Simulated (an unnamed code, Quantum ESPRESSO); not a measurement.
# AlCu in the L11 ordering: electron–phonon coupling with Quantum ESPRESSO

Wanted: phonons, linewidths and couplings of AlCu in the L11 ordering from a second program. The first relaxation steps of the session are not shown, so no cell shown is the starting entry, unless a step says so.

Main program and level: the unnamed code and Quantum ESPRESSO 7.5; DFT PBE, scalar-relativistic, plane waves, PAW, in the first sound run; inputs show where later runs differ.

The structure was built from a prototype and need not be the compound's stable phase.

## (1) The cell after earlier relaxation steps

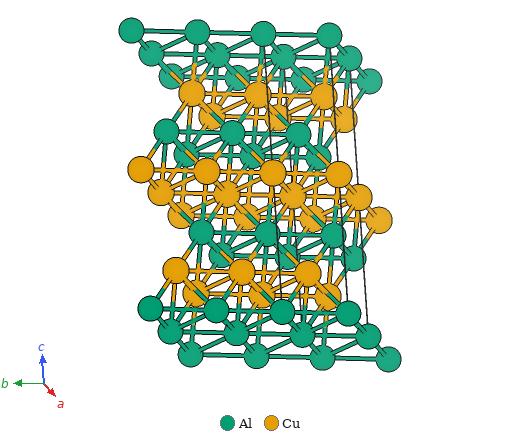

The starting structure, seen from a free direction (aluminium teal, copper orange). 2×3×1 cells are drawn. This picture shows the conventional cell, with its axes. Some periodic images of atoms are drawn too.

## (2) Tight relaxation

Phonons are second derivatives about the minimum, so the remaining forces must be small: the thresholds are tightened. Earlier relaxation steps are not shown.

Contents of input.yaml:

```yaml
crystal:
  lattice:
    - [3.6864419997, 1.7177203282, 1.7177203282]
    - [1.7177203282, 3.6864419997, 1.7177203282]
    - [1.7177203282, 1.7177203282, 3.6864419997]
  atoms:
    - { symbol: Al, position: [0.0, 0.0, 0.0] }
    - { symbol: Cu, position: [0.5, 0.5, 0.5] }
kpoints:
  mp_grid: { grid: [12, 12, 12] }
hamiltonian:
  xc: pbe
scf:
  occupations: { method: methfessel_paxton, width: 0.2 }
output:
  forces: true
  stress: true
  eigenvalues: true
relax:
  adjacent_minimum: "off"
  f_tol: 0.001
  max_steps: 60
  cell: { stress_tol: 0.01 }
```

On the command line:

```console
$ dft run input.yaml --threads 4 --pin off --max-ram 8192MiB --backend cpu --events-out ev --progress --plain --runs-dir out
```

Numbers of over 12 decimals in the logs are rounded to 6 here.

What it wrote:

```text
[the first part of the log is left out]
  E_hartree    = 2471.064009
  E_xc         = -129.687907
  E_vxc        = -145.048510  (∫ρ·V_xc dr)
  E_paw        = -2129.426593  (= ΣΔE_a)
  E_vpaw       = -454.018564  (= ΣTr[D̂ρ^β])
  E_aug_tail   = 0.000278  (compensation charges beyond the density's cutoff)
  E_ewald      = -2594.285847
  E_smearing   = 0.001281  (= −TS)
  E_closure    = 0.000000  (closes the sum)
  Σ components = -7162.912120   (vs F -7162.912120, Δ=0.00e0)
--- Forces (eV/Å), atoms counted from 1 ---
  atom   1  Al    -0.00000000    -0.00000000     0.00000000
  atom   2  Cu     0.00000000    -0.00000000     0.00000000
  max |Σ_I F_I| component: 1.47e-28 eV/Å
--- Stress (GPa, compression-positive) ---
        0.008354      -0.000768      -0.000768
       -0.000768       0.008354      -0.000768
       -0.000768      -0.000768       0.008354
  P = ⅓ Tr σ = 0.0084 GPa (0.084 kbar)
--- Band table (eV; the first three rows and the last of 189) ---
  k-point 0: bands = ["-101.1409", "-58.6041", "-58.4421", "-58.4421", "1.2635", "7.4112", "8.7139", "8.7139", "9.0564", "9.0564", "9.5179", "12.6719", "25.4803", "25.4803", "25.4855"]
  k-point 1: bands = ["-101.1407", "-58.6039", "-58.4441", "-58.4426", "1.4489", "7.4891", "8.6380", "8.7566", "8.7670", "9.0423", "9.9565", "12.8348", "22.7067", "24.0083", "25.5366"]
  k-point 2: bands = ["-101.1403", "-58.6033", "-58.4493", "-58.4440", "2.0007", "7.6797", "8.3426", "8.6003", "8.9092", "9.0103", "10.5980", "13.3569", "19.5463", "22.8367", "23.8956"]
  k-point 188: bands = ["-101.1409", "-58.6042", "-58.4422", "-58.4422", "2.8698", "4.2861", "8.2482", "8.7119", "8.7119", "9.0809", "9.0809", "20.0012", "22.7279", "24.4950", "24.4950"]
--- Relaxed structure (1 steps of the walk, 1 accepted, 1 SCFs on fresh bases) ---
  F+E_penalty+E_count = -7162.91212006 eV   max|allowed force component| = 6.942e-29 eV/Å   (the final SCF, on the basis selected at the relaxed cell)
  cell:  # Å, volume = 27.6035 Å³
    - [3.6864419997, 1.7177203282, 1.7177203282]
    - [1.7177203282, 3.6864419997, 1.7177203282]
    - [1.7177203282, 1.7177203282, 3.6864419997]
  atoms:
    - { symbol: Al, position: [0.0, 0.0, 0.0] }
    - { symbol: Cu, position: [0.500000, 0.500000, 0.500000] }
```

Elapsed: 2.3 s, on 4 threads of Arm Neoverse V2, shared host; peak memory 0.38 GiB.

Little changed from the start: no atom moved by 0.005 Å and no cell edge by 0.1 %.

This step gave:

* pressure: 0.008354 GPa
* volume per atom: 13.80 Å³
* metallic on mesh: yes
* gap on the k-mesh: 0 eV

The largest force is now zero by symmetry and the largest stress component 0.0084 GPa.

## (3) Ground state with pw.x

ph.x needs a tightly converged ground state on the same k mesh; the cell is that of the step before.

This step: DFT PBE, scalar-relativistic, plane waves, GBRV ultrasoft pseudopotentials (Quantum ESPRESSO 7.5).

Contents of pw.in:

```
 &control
    calculation='scf',
    prefix='x',
    outdir='./tmp',
    pseudo_dir='./pseudo',
    tprnfor=.true.,
    tstress=.true.,
 /
 &system
    ibrav=0,
    nat=2,
    ntyp=2,
    ecutwfc=52.0,
    ecutrho=416.0,
    occupations='smearing',
    smearing='mp',
    degauss=0.01469973,
    nbnd=21,
 /
 &electrons
    conv_thr=1.0d-11,
    mixing_beta=0.5,
 /
ATOMIC_SPECIES
 Al     26.9815  Al.upf
 Cu     63.5460  Cu.upf
CELL_PARAMETERS angstrom
     3.686442000    1.717720328    1.717720328
     1.717720328    3.686442000    1.717720328
     1.717720328    1.717720328    3.686442000
ATOMIC_POSITIONS crystal
 Al     0.000000000   0.000000000   0.000000000
 Cu     0.500000000   0.500000000   0.500000000
K_POINTS automatic
 8 8 8 0 0 0
```

On the command line:

```console
$ OMP_NUM_THREADS=1 mpirun -n 4 pw.x -nk 4 -in pw.in > pw.x.log
```

What it wrote:

```text
Program PWSCF v.7.5

     This program is part of the open-source Quantum ESPRESSO suite
     for quantum simulation of materials; please cite
         "P. Giannozzi et al., J. Phys.:Condens. Matter 21 395502 (2009);
         "P. Giannozzi et al., J. Phys.:Condens. Matter 29 465901 (2017);
         "P. Giannozzi et al., J. Chem. Phys. 152 154105 (2020);
     in publications or presentations arising from this work. More details at

     Message from routine setup:
     using ibrav=0 with symmetry is DISCOURAGED, use correct ibrav instead

     G-vector sticks info
     --------------------
     sticks:   dense  smooth     PW     G-vecs:    dense   smooth      PW
     Sum        1375     693    231                26637     9377    1839

     Using Slab Decomposition

     bravais-lattice index     =            0
     lattice parameter (alat)  =       8.3429  a.u.
     unit-cell volume          =     186.2774 (a.u.)^3
     number of atoms/cell      =            2
     number of atomic types    =            2
     number of electrons       =        22.00
     number of Kohn-Sham states=           21
     kinetic-energy cutoff     =      52.0000  Ry
     charge density cutoff     =     416.0000  Ry
     scf convergence threshold =      1.0E-11
     mixing beta               =       0.5000
     number of iterations used =            8  plain     mixing
     Exchange-correlation= SLA  PW   PBE  PBE
                           (   1   4   3   4   0   0   0)

     celldm(1)=   8.342875  celldm(2)=   0.000000  celldm(3)=   0.000000
     celldm(4)=   0.000000  celldm(5)=   0.000000  celldm(6)=   0.000000

     crystal axes: (cart. coord. in units of alat)
               a(1) = (   0.835008   0.389077   0.389077 )
               a(2) = (   0.389077   0.835008   0.389077 )
               a(3) = (   0.389077   0.389077   0.835008 )

     reciprocal axes: (cart. coord. in units 2 pi/alat)
               b(1) = (  1.701634 -0.540867 -0.540867 )
               b(2) = ( -0.540867  1.701634 -0.540867 )
               b(3) = ( -0.540867 -0.540867  1.701634 )

     PseudoPot. # 1 for Al read from file:
     ./pseudo/Al.upf
     Pseudo is Ultrasoft + core correction, Zval =  3.0
     Using radial grid of  893 points,  3 beta functions with:
                l(1) =   0
                l(2) =   1
                l(3) =   2
     Q(r) pseudized with  8 coefficients,  rinner =    0.900   0.900   0.900
                                                       0.900   0.900

     PseudoPot. # 2 for Cu read from file:
     ./pseudo/Cu.upf
     Pseudo is Ultrasoft + core correction, Zval = 19.0
     Using radial grid of  867 points,  6 beta functions with:
                l(1) =   0
                l(2) =   0
                l(3) =   1
                l(4) =   1
                l(5) =   2
                l(6) =   2
     Q(r) pseudized with  8 coefficients,  rinner =    1.150   1.150   1.150
                                                       1.150   1.150

     atomic species   valence    mass     pseudopotential
     Al                3.00    26.98150     Al( 1.00)
     Cu               19.00    63.54600     Cu( 1.00)

     12 Sym. Ops., with inversion, found

   Cartesian axes

     site n.     atom                  positions (alat units)
         1        Al     tau(   1) = (   0.0000000   0.0000000   0.0000000  )
         2        Cu     tau(   2) = (   0.8065810   0.8065810   0.8065810  )

     number of k points=    65  Methfessel-Paxton smearing, width (Ry)=  0.0147
                       cart. coord. in units 2pi/alat
        k(    1) = (   0.0000000   0.0000000   0.0000000), wk =   0.0039062
        k(    2) = (  -0.0676083  -0.0676083   0.2127042), wk =   0.0234375
        k(    3) = (  -0.1352167  -0.1352167   0.4254084), wk =   0.0234375
        k(    4) = (  -0.2028250  -0.2028250   0.6381127), wk =   0.0234375
        k(    5) = (   0.2704333   0.2704333  -0.8508169), wk =   0.0117188
        k(    6) = (  -0.1352167   0.1450959   0.1450959), wk =   0.0234375
        k(    7) = (  -0.2028250   0.0774876   0.3578001), wk =   0.0468750
        k(    8) = (  -0.2704333   0.0098792   0.5705043), wk =   0.0468750
        k(    9) = (   0.2028250   0.4831375  -0.9184252), wk =   0.0468750
        k(   10) = (   0.1352167   0.4155292  -0.7057210), wk =   0.0468750
        k(   11) = (   0.0676083   0.3479209  -0.4930168), wk =   0.0468750
        k(   12) = (   0.0000000   0.2803125  -0.2803125), wk =   0.0234375
        k(   13) = (  -0.2704333   0.2901918   0.2901918), wk =   0.0234375
        k(   14) = (  -0.3380416   0.2225835   0.5028960), wk =   0.0468750
        k(   15) = (   0.1352167   0.6958417  -0.9860335), wk =   0.0468750
        k(   16) = (   0.0676083   0.6282334  -0.7733293), wk =   0.0468750
[...]
k(   58) = (   0.8310584  -0.8508169  -0.2901918), wk =   0.0234375
        k(   59) = (   0.8310584  -0.5705043  -0.5705043), wk =   0.0234375
        k(   60) = (   0.2324627   0.2324627   0.2324627), wk =   0.0078125
        k(   61) = (   0.7057210   0.7057210  -1.2564668), wk =   0.0234375
        k(   62) = (   0.6381127   0.6381127  -1.0437626), wk =   0.0234375
        k(   63) = (   1.1789793  -0.7832086  -0.7832086), wk =   0.0234375
        k(   64) = (   1.1113709  -0.8508169  -0.5705043), wk =   0.0234375
        k(   65) = (  -0.3099503  -0.3099503  -0.3099503), wk =   0.0039062

     Dense  grid:    26637 G-vectors     FFT dimensions: (  60,  60,  60)

     Smooth grid:     9377 G-vectors     FFT dimensions: (  40,  40,  40)

     Initial potential from superposition of free atoms

     starting charge      20.9975, renormalised to      22.0000
     Starting wfcs are   17 randomized atomic wfcs +    4 random wfcs

     Self-consistent Calculation

     iteration #  1     ecut=    52.00 Ry     beta= 0.50
     Davidson diagonalization with overlap
     ethr =  1.00E-02,  avg # of iterations =  6.1

     total energy              =    -404.41002623 Ry
     estimated scf accuracy    <      10.07503591 Ry

     iteration #  2     ecut=    52.00 Ry     beta= 0.50
     Davidson diagonalization with overlap
     ethr =  1.00E-02,  avg # of iterations =  3.0

     total energy              =    -410.07626769 Ry
     estimated scf accuracy    <      14.83312040 Ry

     iteration #  3     ecut=    52.00 Ry     beta= 0.50
     Davidson diagonalization with overlap
     ethr =  1.00E-02,  avg # of iterations =  2.0

     total energy              =    -410.53552707 Ry
     estimated scf accuracy    <       2.52407632 Ry

[...]
22.1117  22.2081  26.6917  34.6081  35.9107

          k =-0.1352 0.1451 0.1451 (  1178 PWs)   bands (ev):

  -101.3950 -58.8678 -58.7217 -58.7186   1.3565   7.2138   8.1754   8.3755
     8.5471   8.7552   9.6800  13.1915  21.0929  22.5719  24.2245  24.7058
    27.9644  28.2526  29.6335  30.4603  32.0597

          k =-0.2028 0.0775 0.3578 (  1174 PWs)   bands (ev):

  -101.3944 -58.8670 -58.7284 -58.7209   2.2188   7.3843   7.9525   8.2217
     8.6623   8.7935  10.1244  14.3749  18.3374  19.4442  22.0245  24.2178
    26.8057  27.3270  30.7706  31.7976  32.1514

          k =-0.2704 0.0099 0.5705 (  1178 PWs)   bands (ev):

  -101.3935 -58.8659 -58.7376 -58.7246   3.8326   7.4260   8.0068   8.1336
     8.5247   9.1347  10.9837  13.8422  16.7139  18.1147  19.9915  20.7109
    25.3938  26.6196  30.1021  31.0643  33.1702

          k = 0.2028 0.4831-0.9184 (  1186 PWs)   bands (ev):

[...]
21.7918  25.5542  29.9531  32.9173  34.1803

          k = 0.1352 0.4155-0.7057 (  1188 PWs)   bands (ev):

[...]
23.6389  25.6350  30.0263  32.8300  34.2172

          k = 0.0676 0.3479-0.4930 (  1184 PWs)   bands (ev):

[...]
25.8555  28.2919  30.4681  31.2126  32.9961

          k = 0.0000 0.2803-0.2803 (  1180 PWs)   bands (ev):

[...]
26.8184  27.4770  31.5673  32.6132  32.6535

          k =-0.2704 0.2902 0.2902 (  1169 PWs)   bands (ev):

[...]
27.0794  28.8662  31.2831  31.5220  32.4409

          k =-0.3380 0.2226 0.5029 (  1181 PWs)   bands (ev):

[...]
25.5866  27.8753  30.3111  31.7619  32.4732

          k = 0.1352 0.6958-0.9860 (  1185 PWs)   bands (ev):

[...]
23.3920  28.7352  29.7941  31.2730  32.7756

          k = 0.0676 0.6282-0.7733 (  1193 PWs)   bands (ev):

[...]
23.6980  28.3418  30.0277  33.3288  33.9081

          k = 0.0000 0.5606-0.5606 (  1186 PWs)   bands (ev):

[...]
k =-0.4056 0.4353 0.4353 (  1180 PWs)   bands (ev):

[...]
k = 0.0676 0.9085-1.0536 (  1186 PWs)   bands (ev):

[...]
k = 0.0000 0.8409-0.8409 (  1192 PWs)   bands (ev):

[...]
k = 0.5409-0.5804-0.5804 (  1176 PWs)   bands (ev):

[...]
k = 0.0775 0.0775 0.0775 (  1176 PWs)   bands (ev):

[...]
k = 0.0099 0.0099 0.2902 (  1171 PWs)   bands (ev):

[...]
k =-0.0577-0.0577 0.5029 (  1169 PWs)   bands (ev):

[...]
k = 0.4155 0.4155-0.9860 (  1176 PWs)   bands (ev):

[...]
k = 0.3479 0.3479-0.7733 (  1172 PWs)   bands (ev):

[...]
k = 0.2803 0.2803-0.5606 (  1182 PWs)   bands (ev):

[...]
k = 0.2127 0.2127-0.3479 (  1176 PWs)   bands (ev):

[...]
k =-0.0577 0.2226 0.2226 (  1181 PWs)   bands (ev):

[...]
k =-0.1253 0.1550 0.4353 (  1180 PWs)   bands (ev):

[...]
k = 0.3479 0.6282-1.0536 (  1169 PWs)   bands (ev):

[...]
k = 0.2803 0.5606-0.8409 (  1187 PWs)   bands (ev):

[...]
k =-0.1929 0.3677 0.3677 (  1179 PWs)   bands (ev):

[...]
k = 0.7536-0.6480-0.6480 (  1181 PWs)   bands (ev):

[...]
k = 0.6860-0.7156-0.4353 (  1182 PWs)   bands (ev):

[...]
k = 0.6184-0.7832-0.2226 (  1188 PWs)   bands (ev):

[...]
k = 0.5507-0.8508-0.0099 (  1198 PWs)   bands (ev):

[...]
k = 0.6184-0.5029-0.5029 (  1185 PWs)   bands (ev):

[...]
k = 0.5507-0.5705-0.2902 (  1183 PWs)   bands (ev):

[...]
k = 0.4831-0.3578-0.3578 (  1180 PWs)   bands (ev):

[...]
k = 0.1550 0.1550 0.1550 (  1176 PWs)   bands (ev):

[...]
k = 0.0874 0.0874 0.3677 (  1165 PWs)   bands (ev):

[...]
k = 0.5606 0.5606-1.1213 (  1176 PWs)   bands (ev):

[...]
k = 0.4930 0.4930-0.9085 (  1175 PWs)   bands (ev):

[...]
k = 0.4254 0.4254-0.6958 (  1183 PWs)   bands (ev):

[...]
k = 0.0198 0.3001 0.3001 (  1169 PWs)   bands (ev):

[...]
k = 0.4930 0.7733-1.1889 (  1177 PWs)   bands (ev):

[...]
k = 0.4254 0.7057-0.9762 (  1170 PWs)   bands (ev):

[...]
k = 0.3578 0.6381-0.7635 (  1181 PWs)   bands (ev):

[...]
k = 0.9663-0.7156-0.7156 (  1176 PWs)   bands (ev):

[...]
k = 0.8987-0.7832-0.5029 (  1173 PWs)   bands (ev):

[...]
k = 0.8311-0.8508-0.2902 (  1190 PWs)   bands (ev):

[...]
24.3221  25.7093  26.8014  29.8737  31.5432

          k = 0.8311-0.5705-0.5705 (  1175 PWs)   bands (ev):

[...]
25.0439  25.7961  26.3115  28.3688  31.2450

          k = 0.2325 0.2325 0.2325 (  1149 PWs)   bands (ev):

[...]
25.3974  28.6435  29.1642  29.3640  29.3640

          k = 0.7057 0.7057-1.2565 (  1163 PWs)   bands (ev):

[...]
27.0747  27.3449  28.0937  29.2754  31.6292

          k = 0.6381 0.6381-1.0438 (  1171 PWs)   bands (ev):

  -101.3941 -58.8667 -58.7319 -58.7212   3.8328   5.6179   8.0922   8.2028
     8.6814   8.6881   8.8623  15.7467  20.7023  20.7327  22.5800  23.2313
    24.1541  26.3582  27.4828  29.3369  31.3919

          k = 1.1790-0.7832-0.7832 (  1167 PWs)   bands (ev):

  -101.3950 -58.8679 -58.7217 -58.7186   2.7798   4.4624   8.0221   8.3375
     8.5434   8.7488   8.7772  19.5392  20.7919  22.2636  22.8511  24.9826
    25.9851  27.9102  28.8547  29.9464  31.8381

          k = 1.1114-0.8508-0.5705 (  1172 PWs)   bands (ev):

  -101.3944 -58.8671 -58.7284 -58.7209   3.5447   5.1786   8.1056   8.1740
     8.6783   8.6998   8.8052  17.9214  18.4471  21.7597  23.0247  23.8973
    25.1916  27.0804  27.1129  30.2797  30.5837

          k =-0.3100-0.3100-0.3100 (  1146 PWs)   bands (ev):

  -101.3954 -58.8684 -58.7175 -58.7175   2.4903   3.9547   7.9667   8.4281
     8.4281   8.8034   8.8034  19.7177  22.3730  24.2217  24.2217  25.3776
    25.3776  28.6635  29.0088  29.4908  29.4908

     the Fermi energy is    11.7509 ev

!    total energy              =    -410.51212027 Ry
     estimated scf accuracy    <          6.2E-12 Ry
     smearing contrib. (-TS)   =       0.00014107 Ry
     internal energy E=F+TS    =    -410.51226134 Ry

     The total energy is F=E-TS. E is the sum of the following terms:
     one-electron contribution =    -373.39357477 Ry
     hartree contribution      =     196.67235523 Ry
     xc contribution           =     -43.11454901 Ry
     ewald contribution        =    -190.67649280 Ry

     convergence has been achieved in  18 iterations

     Forces acting on atoms (cartesian axes, Ry/au):

     atom    1 type  1   force =     0.00000000    0.00000000    0.00000000
     atom    2 type  2   force =     0.00000000   -0.00000000    0.00000000

     Total force =     0.000000     Total SCF correction =     0.000000

     Computing stress (Cartesian axis) and pressure

          total   stress  (Ry/bohr**3)                   (kbar)     P=       -4.17
  -0.00002838   0.00002757   0.00002757           -4.17        4.06        4.06
   0.00002757  -0.00002838   0.00002757            4.06       -4.17        4.06
   0.00002757   0.00002757  -0.00002838            4.06        4.06       -4.17

     Writing all to output data dir ./tmp/x.save/ :
     XML data file, charge density, pseudopotentials, collected wavefunctions

   JOB DONE.
```

This step gave:

- pressure: -0.417 GPa

With these potentials, mesh and smearing the cell is at -0.42 GPa.

(Continued in part 2 of 4.)

[Logs are printed without paths, hosts, clocks, repeated set-up lines and the standing remarks that a program may print on its own settings, such as how far it seeks lower states.]

[Hosts, paths, dates, database ids (printed as entryN), source tags and the programs' standing remarks are cut or masked in the printed files.]
